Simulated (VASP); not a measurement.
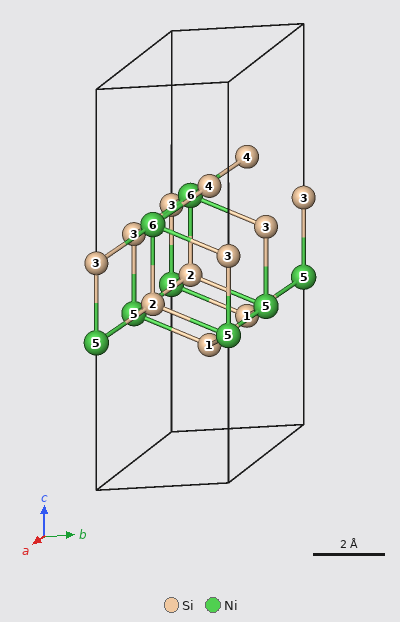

The input geometry (ball-and-stick view of the 2 × 1 repeat of the cell, with the vacuum cut short, seen slightly off an axis; atoms are numbered from 1 in the order of the input).

**NiSi2: geometry relaxation (part 1 of 3)**

- system: NiSi2 (slab, 6 atoms in the cell)
- method: Kohn-Sham DFT of a periodic cell, r2SCAN with rVV10, VASP PAW PBE potentials, recommended (VASP 6.6.1)

The run did not end well. It belongs to a series of runs on one base structure; here: ladder = r2scan-rvv10.

**INCAR**
```
  ALGO = Normal
  BPARAM = 11.95
  CPARAM = 0.0093
  DIPOL = 0.5 0.5 0.500
  EDIFF = 1E-6
  EDIFFG = -0.02
  ENCUT = 520
  IBRION = 2
  IDIPOL = 3
  ISIF = 2
  ISMEAR = 1
  IVDW_NL = 2
  KPAR = 2
  LASPH = T
  LCHARG = F
  LDIPOL = T
  LMIXTAU = T
  LREAL = F
  LUSE_VDW = T
  LWAVE = F
  METAGGA = R2SCAN
  NELM = 120
  NSW = 90
  PREC = Accurate
  SIGMA = 0.1
```

**KPOINTS**
```
k-points
0
Gamma
  12 12 1
```

**POSCAR**
```
Si2Ni
1.0
    3.8404525000      0.0000000000      0.0000000000
   -1.9202262000      3.3259294700      0.0000000000
    0.0000000000      0.0000000000     29.4953803200
Si Ni
4 2
Direct
    0.3333340000      0.6666660000      0.4219478600
    0.6666670000      0.3333330000      0.4739848800
    0.0000000000      1.0000000000      0.5260185100
    0.3333340000      0.6666660000      0.5780521400
    0.0000000000      1.0000000000      0.4479646800
    0.6666670000      0.3333330000      0.5520319400
```

Machine: 2 threads of Intel Xeon (Sapphire Rapids), 64 GiB of memory available, shared host.

Run as:
```bash
cat potpaw_PBE.64/Si/POTCAR potpaw_PBE.64/Ni/POTCAR > POTCAR
mpirun -np 2 vasp_std > vasp.out
```

**OSZICAR**
```
N       E                     dE             d eps       ncg     rms          rms(c)
DAV:   1     0.193807849634E+03    0.19381E+03   -0.12837E+04   836   0.125E+03
DAV:   2    -0.480394982532E+02   -0.24185E+03   -0.23656E+03   980   0.297E+02
DAV:   3    -0.660608233557E+02   -0.18021E+02   -0.17840E+02   988   0.106E+02
DAV:   4    -0.666393422957E+02   -0.57852E+00   -0.56963E+00  1306   0.187E+01
DAV:   5    -0.666525175797E+02   -0.13175E-01   -0.13173E-01  1308   0.216E+00    0.218E+01
DAV:   6    -0.727058579533E+02   -0.60533E+01   -0.13840E+02  1056   0.213E+02    0.323E+01
DAV:   7    -0.619355710812E+02    0.10770E+02   -0.30267E+01  1018   0.112E+02    0.944E+00
DAV:   8    -0.613415645836E+02    0.59401E+00   -0.15408E+01  1296   0.594E+01    0.773E+00
DAV:   9    -0.596369062405E+02    0.17047E+01   -0.39939E+00  1266   0.345E+01    0.203E+00
DAV:  10    -0.602772116358E+02   -0.64031E+00   -0.13065E-01  1120   0.469E+00    0.104E+00
DAV:  11    -0.594289038385E+02    0.84831E+00   -0.71783E-02  1300   0.410E+00    0.414E-01
DAV:  12    -0.595022207663E+02   -0.73317E-01   -0.41776E-02   998   0.291E+00    0.382E-01
DAV:  13    -0.590879582472E+02    0.41426E+00   -0.27785E-02   912   0.250E+00    0.835E-02
DAV:  14    -0.588474352112E+02    0.24052E+00   -0.12036E-02   848   0.105E+00    0.122E-01
DAV:  15    -0.585187473274E+02    0.32869E+00   -0.16916E-02   872   0.151E+00    0.123E-01
DAV:  16    -0.583425759184E+02    0.17617E+00   -0.75060E-03   890   0.778E-01    0.711E-02
DAV:  17    -0.582629087511E+02    0.79667E-01   -0.39407E-03   872   0.594E-01    0.615E-02
DAV:  18    -0.582590445458E+02    0.38642E-02   -0.63179E-04   972   0.212E-01    0.630E-02
DAV:  19    -0.582077588146E+02    0.51286E-01   -0.15405E-02   836   0.983E-01    0.711E-02
DAV:  20    -0.581309952021E+02    0.76764E-01   -0.23161E-02   872   0.119E+00    0.395E-02
DAV:  21    -0.581445495331E+02   -0.13554E-01   -0.19391E-03   928   0.380E-01    0.360E-02
DAV:  22    -0.581300059545E+02    0.14544E-01   -0.10422E-03   984   0.312E-01    0.478E-02
DAV:  23    -0.581305391708E+02   -0.53322E-03   -0.90093E-05  1134   0.992E-02    0.526E-02
DAV:  24    -0.581037413649E+02    0.26798E-01   -0.46883E-03   836   0.616E-01    0.552E-02
DAV:  25    -0.580970342556E+02    0.67071E-02   -0.44903E-04  1044   0.193E-01    0.658E-02
DAV:  26    -0.580971469436E+02   -0.11269E-03   -0.97768E-06  1150   0.237E-02    0.671E-02
DAV:  27    -0.580917756702E+02    0.53713E-02   -0.15064E-04   872   0.133E-01    0.741E-02
DAV:  28    -0.580921930952E+02   -0.41742E-03   -0.28434E-05   998   0.559E-02    0.762E-02
DAV:  29    -0.580416648654E+02    0.50528E-01   -0.16241E-02   836   0.966E-01    0.742E-02
DAV:  30    -0.580447226947E+02   -0.30578E-02   -0.36858E-04  1050   0.179E-01    0.801E-02
DAV:  31    -0.580431679743E+02    0.15547E-02   -0.51135E-05   996   0.683E-02    0.840E-02
DAV:  32    -0.580469600303E+02   -0.37921E-02   -0.52879E-04   848   0.226E-01    0.631E-02
DAV:  33    -0.580471144018E+02   -0.15437E-03   -0.31805E-05  1038   0.617E-02    0.476E-02
DAV:  34    -0.580491219390E+02   -0.20075E-02   -0.59079E-05   842   0.743E-02    0.500E-02
DAV:  35    -0.580465679626E+02    0.25540E-02   -0.12787E-04   836   0.111E-01    0.470E-02
DAV:  36    -0.580488507440E+02   -0.22828E-02   -0.70137E-05   860   0.899E-02    0.401E-02
DAV:  37    -0.580254191612E+02    0.23432E-01   -0.15911E-02   836   0.733E-01    0.532E-02
DAV:  38    -0.580254195328E+02   -0.37157E-06   -0.25938E-04  1122   0.123E-01    0.480E-02
DAV:  39    -0.580255307775E+02   -0.11124E-03   -0.11176E-05   990   0.339E-02    0.481E-02
DAV:  40    -0.580255793864E+02   -0.48609E-04   -0.95746E-06   914   0.295E-02    0.460E-02
DAV:  41    -0.580255272251E+02    0.52161E-04   -0.12560E-05   884   0.288E-02    0.402E-02
DAV:  42    -0.580281692865E+02   -0.26421E-02   -0.34743E-03   836   0.505E-01    0.473E-02
DAV:  43    -0.580265394740E+02    0.16298E-02   -0.51054E-04   836   0.206E-01    0.544E-02
DAV:  44    -0.580270534308E+02   -0.51396E-03   -0.15079E-04   836   0.117E-01    0.491E-02
DAV:  45    -0.580261193596E+02    0.93407E-03   -0.22622E-04   836   0.148E-01    0.430E-02
DAV:  46    -0.580261723496E+02   -0.52990E-04   -0.59754E-05   906   0.752E-02    0.372E-02
DAV:  47    -0.580250224690E+02    0.11499E-02   -0.14115E-03   836   0.339E-01    0.395E-02
DAV:  48    -0.580243302758E+02    0.69219E-03   -0.33008E-04   836   0.174E-01    0.441E-02
DAV:  49    -0.580243543554E+02   -0.24080E-04   -0.69188E-06  1018   0.219E-02    0.441E-02
DAV:  50    -0.580246505358E+02   -0.29618E-03   -0.28375E-05   836   0.577E-02    0.439E-02
DAV:  51    -0.580179203608E+02    0.67302E-02   -0.36762E-03   836   0.352E-01    0.492E-02
DAV:  52    -0.580184646163E+02   -0.54426E-03   -0.53111E-05  1010   0.583E-02    0.479E-02
DAV:  53    -0.580189401330E+02   -0.47552E-03   -0.80092E-06   890   0.195E-02    0.474E-02
DAV:  54    -0.580191156482E+02   -0.17552E-03   -0.14126E-06   664   0.897E-03    0.478E-02
DAV:  55    -0.580184077686E+02    0.70788E-03   -0.24508E-05   836   0.322E-02    0.436E-02
DAV:  56    -0.580137039448E+02    0.47038E-02   -0.47478E-04   860   0.151E-01    0.463E-02
DAV:  57    -0.580178395786E+02   -0.41356E-02   -0.34730E-04   836   0.125E-01    0.455E-02
DAV:  58    -0.580177482349E+02    0.91344E-04   -0.37204E-06   906   0.170E-02    0.464E-02
DAV:  59    -0.580182929572E+02   -0.54472E-03   -0.10195E-05   872   0.209E-02    0.455E-02
DAV:  60    -0.580191081286E+02   -0.81517E-03   -0.22455E-05   836   0.328E-02    0.470E-02
DAV:  61    -0.580284723589E+02   -0.93642E-02   -0.12053E-02   836   0.665E-01    0.602E-02
DAV:  62    -0.580307927382E+02   -0.23204E-02   -0.37561E-04  1040   0.173E-01    0.460E-02
DAV:  63    -0.580329720427E+02   -0.21793E-02   -0.14997E-04   836   0.131E-01    0.444E-02
DAV:  64    -0.580264940863E+02    0.64780E-02   -0.21120E-03   836   0.444E-01    0.354E-02
DAV:  65    -0.580254297216E+02    0.10644E-02   -0.30015E-04   944   0.150E-01    0.409E-02
DAV:  66    -0.580283721554E+02   -0.29424E-02   -0.95499E-04   836   0.288E-01    0.398E-02
DAV:  67    -0.580262247728E+02    0.21474E-02   -0.19602E-04   836   0.129E-01    0.299E-02
DAV:  68    -0.580251975198E+02    0.10273E-02   -0.17541E-04   848   0.136E-01    0.298E-02
DAV:  69    -0.580230823899E+02    0.21151E-02   -0.57846E-04   836   0.245E-01    0.204E-02
DAV:  70    -0.580227997659E+02    0.28262E-03   -0.68508E-05  1012   0.850E-02    0.222E-02
DAV:  71    -0.580315585509E+02   -0.87588E-02   -0.44074E-03   836   0.567E-01    0.188E-02
DAV:  72    -0.580301619452E+02    0.13966E-02   -0.85238E-05   926   0.884E-02    0.156E-02
DAV:  73    -0.580290443877E+02    0.11176E-02   -0.29757E-05   842   0.559E-02    0.161E-02
DAV:  74    -0.580289089112E+02    0.13548E-03   -0.23767E-06   772   0.182E-02    0.163E-02
DAV:  75    -0.580280982932E+02    0.81062E-03   -0.19195E-05   836   0.471E-02    0.161E-02
DAV:  76    -0.580287183803E+02   -0.62009E-03   -0.16477E-05   836   0.436E-02    0.177E-02
DAV:  77    -0.580280117869E+02    0.70659E-03   -0.15127E-05   836   0.448E-02    0.183E-02
DAV:  78    -0.580285065811E+02   -0.49479E-03   -0.10355E-05   836   0.315E-02    0.180E-02
DAV:  79    -0.580277739411E+02    0.73264E-03   -0.55597E-05   836   0.779E-02    0.190E-02
DAV:  80    -0.580267414059E+02    0.10325E-02   -0.86879E-05   836   0.945E-02    0.192E-02
DAV:  81    -0.580298880348E+02   -0.31466E-02   -0.21287E-04   836   0.152E-01    0.130E-02
DAV:  82    -0.580295587181E+02    0.32932E-03   -0.19443E-05   836   0.468E-02    0.107E-02
DAV:  83    -0.580290032394E+02    0.55548E-03   -0.28126E-05   836   0.518E-02    0.822E-03
DAV:  84    -0.580286067200E+02    0.39652E-03   -0.99268E-05   836   0.102E-01    0.716E-03
DAV:  85    -0.580269337585E+02    0.16730E-02   -0.62619E-04   836   0.299E-01    0.642E-03
DAV:  86    -0.580244933739E+02    0.24404E-02   -0.83243E-04   842   0.287E-01    0.117E-02
DAV:  87    -0.580242045899E+02    0.28878E-03   -0.32630E-05  1038   0.608E-02    0.130E-02
DAV:  88    -0.580238009711E+02    0.40362E-03   -0.69993E-05   836   0.107E-01    0.123E-02
DAV:  89    -0.580232468939E+02    0.55408E-03   -0.38731E-04   836   0.209E-01    0.109E-02
DAV:  90    -0.580222648934E+02    0.98200E-03   -0.26654E-04   842   0.167E-01    0.970E-03
DAV:  91    -0.580209841770E+02    0.12807E-02   -0.40883E-04   836   0.225E-01    0.661E-03
DAV:  92    -0.580208197627E+02    0.16441E-03   -0.16673E-04   878   0.131E-01    0.599E-03
DAV:  93    -0.580226153758E+02   -0.17956E-02   -0.14579E-03   836   0.354E-01    0.582E-03
DAV:  94    -0.580233807456E+02   -0.76537E-03   -0.34221E-04   878   0.194E-01    0.579E-03
DAV:  95    -0.580257143739E+02   -0.23336E-02   -0.65128E-04   836   0.254E-01    0.568E-03
DAV:  96    -0.580260026697E+02   -0.28830E-03   -0.14390E-05  1048   0.370E-02    0.601E-03
DAV:  97    -0.580250185450E+02    0.98412E-03   -0.17578E-04   836   0.135E-01    0.561E-03
DAV:  98    -0.580223996746E+02    0.26189E-02   -0.15021E-03   836   0.380E-01    0.456E-03
DAV:  99    -0.580230306709E+02   -0.63100E-03   -0.25971E-04   836   0.184E-01    0.458E-03
DAV: 100    -0.580236912791E+02   -0.66061E-03   -0.17441E-04   836   0.158E-01    0.539E-03
DAV: 101    -0.580220400969E+02    0.16512E-02   -0.17099E-03   836   0.415E-01    0.566E-03
DAV: 102    -0.580215843765E+02    0.45572E-03   -0.18151E-03   836   0.361E-01    0.378E-03
DAV: 103    -0.580218337918E+02   -0.24942E-03   -0.27345E-04   884   0.166E-01    0.293E-03
DAV: 104    -0.580218627467E+02   -0.28955E-04   -0.21399E-05   938   0.551E-02    0.237E-03
DAV: 105    -0.580221218493E+02   -0.25910E-03   -0.84479E-04   836   0.176E-01    0.362E-03
DAV: 106    -0.580221155180E+02    0.63313E-05   -0.57430E-06   984   0.177E-02    0.376E-03
DAV: 107    -0.580221115336E+02    0.39844E-05   -0.13730E-07   700   0.313E-03    0.379E-03
DAV: 108    -0.580220592700E+02    0.52264E-04   -0.29931E-06   830   0.123E-02    0.399E-03
DAV: 109    -0.580220591599E+02    0.11010E-06   -0.59653E-08   646   0.254E-03
   1 F= -.58022059E+02 E0= -.58021270E+02  d E =-.580221E+02
       N       E                     dE             d eps       ncg     rms          rms(c)
DAV:   1    -0.580850799351E+02   -0.63021E-01   -0.16276E+00   896   0.774E+00    0.409E-01
DAV:   2    -0.580978559035E+02   -0.12776E-01   -0.92323E-02  1114   0.251E+00    0.269E-01
DAV:   3    -0.580974296542E+02    0.42625E-03   -0.80302E-03  1056   0.889E-01    0.190E-01
DAV:   4    -0.580989730366E+02   -0.15434E-02   -0.47538E-03  1036   0.124E+00    0.185E-01
DAV:   5    -0.580991515584E+02   -0.17852E-03   -0.18820E-03  1086   0.822E-01    0.290E-02
DAV:   6    -0.580979891191E+02    0.11624E-02   -0.68405E-04   860   0.212E-01    0.226E-02
DAV:   7    -0.580988368984E+02   -0.84778E-03   -0.29967E-04   842   0.166E-01    0.641E-03
DAV:   8    -0.580989370220E+02   -0.10012E-03   -0.45097E-04   836   0.208E-01    0.295E-03
DAV:   9    -0.580990243885E+02   -0.87366E-04   -0.77322E-05   872   0.933E-02    0.203E-03
DAV:  10    -0.580991321512E+02   -0.10776E-03   -0.96814E-05   836   0.928E-02    0.122E-03
DAV:  11    -0.580992434570E+02   -0.11131E-03   -0.50407E-05   836   0.778E-02    0.962E-04
DAV:  12    -0.580993001470E+02   -0.56690E-04   -0.32036E-05   854   0.579E-02    0.530E-04
DAV:  13    -0.580993661091E+02   -0.65962E-04   -0.17897E-05   860   0.439E-02    0.453E-04
DAV:  14    -0.580994371726E+02   -0.71063E-04   -0.38417E-05   836   0.628E-02    0.465E-04
DAV:  15    -0.580994569697E+02   -0.19797E-04   -0.82369E-06   866   0.309E-02    0.368E-04
DAV:  16    -0.580994727438E+02   -0.15774E-04   -0.40140E-06   724   0.221E-02    0.239E-04
DAV:  17    -0.580994900718E+02   -0.17328E-04   -0.48347E-06   780   0.211E-02    0.151E-04
DAV:  18    -0.580994923569E+02   -0.22851E-05   -0.80753E-07   664   0.108E-02    0.779E-05
DAV:  19    -0.580994985177E+02   -0.61608E-05   -0.80846E-07   532   0.923E-03    0.669E-05
DAV:  20    -0.580995038707E+02   -0.53530E-05   -0.69157E-07   532   0.928E-03    0.403E-05
DAV:  21    -0.580995066288E+02   -0.27581E-05   -0.38902E-07   532   0.674E-03    0.544E-05
DAV:  22    -0.580995076342E+02   -0.10054E-05   -0.21091E-07   532   0.495E-03    0.396E-05
DAV:  23    -0.580995110258E+02   -0.33916E-05   -0.46864E-07   532   0.665E-03    0.250E-05
DAV:  24    -0.580995117407E+02   -0.71491E-06   -0.95801E-08   586   0.353E-03
   2 F= -.58099512E+02 E0= -.58098700E+02  d E =-.774526E-01
       N       E                     dE             d eps       ncg     rms          rms(c)
DAV:   1    -0.581108360636E+02   -0.11325E-01   -0.88922E-01   908   0.574E+00    0.289E-01
DAV:   2    -0.581176898773E+02   -0.68538E-02   -0.47237E-02  1092   0.180E+00    0.192E-01
DAV:   3    -0.581170106455E+02    0.67923E-03   -0.39853E-03  1032   0.473E-01    0.115E-01
DAV:   4    -0.581182423384E+02   -0.12317E-02   -0.13233E-03   930   0.372E-01    0.547E-02
DAV:   5    -0.581178120920E+02    0.43025E-03   -0.78971E-04  1030   0.490E-01    0.622E-02
DAV:   6    -0.581175582759E+02    0.25382E-03   -0.25447E-04  1044   0.283E-01    0.157E-02
DAV:   7    -0.581178895962E+02   -0.33132E-03   -0.10502E-04   836   0.920E-02    0.633E-03
DAV:   8    -0.581179005426E+02   -0.10946E-04   -0.14648E-04   836   0.138E-01    0.433E-03
DAV:   9    -0.581179340571E+02   -0.33515E-04   -0.43879E-05   836   0.723E-02    0.123E-03
DAV:  10    -0.581180426259E+02   -0.10857E-03   -0.89760E-05   836   0.102E-01    0.763E-04
DAV:  11    -0.581181307766E+02   -0.88151E-04   -0.44302E-05   836   0.739E-02    0.612E-04
DAV:  12    -0.581181917135E+02   -0.60937E-04   -0.31001E-05   836   0.599E-02    0.526E-04
DAV:  13    -0.581182636446E+02   -0.71931E-04   -0.13164E-05   854   0.409E-02    0.357E-04
DAV:  14    -0.581183236316E+02   -0.59987E-04   -0.38853E-05   836   0.645E-02    0.346E-04
```

The VASP run behind this (6 atoms in its input) was stopped at its time limit after 2.2 h of wall time on 2 MPI ranks of Intel Xeon Platinum 8488C (Sapphire Rapids). The machine was shared with other jobs.
